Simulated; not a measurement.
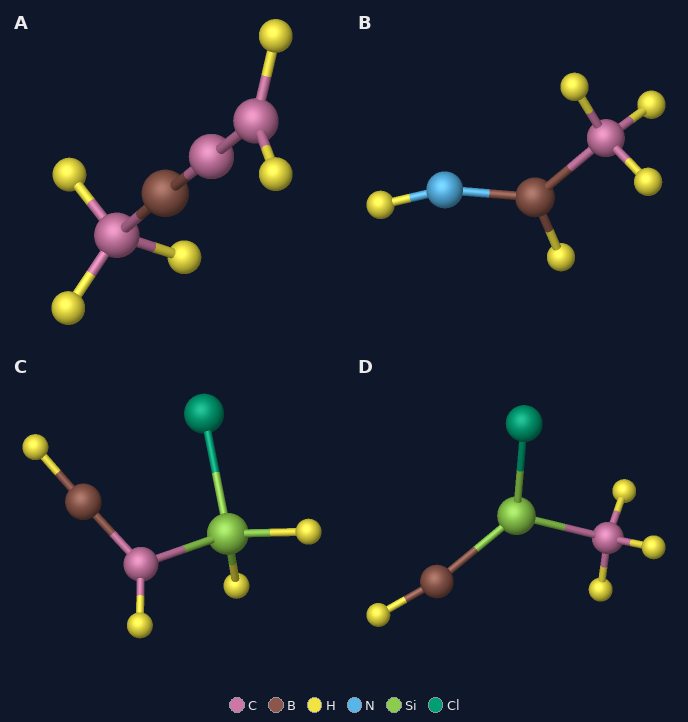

Figure made from data computed with an electronic-structure code.

**Which panel belongs to which SMILES?**
(1) C=C=BC
(2) B=C[SiH2]Cl
(3) CB[NH]
(4) [H]/B=[Si](/C)Cl

A is (1), B is (3), C is (2), D is (4).

Timing: 4 timed runs behind this (inputs of 8 to 9 atoms) took 21 to 49 s of wall time each, on 2 threads of Arm Neoverse V1 or Arm Neoverse V2. The hosts were shared, so the times are rough. The program was a development build.
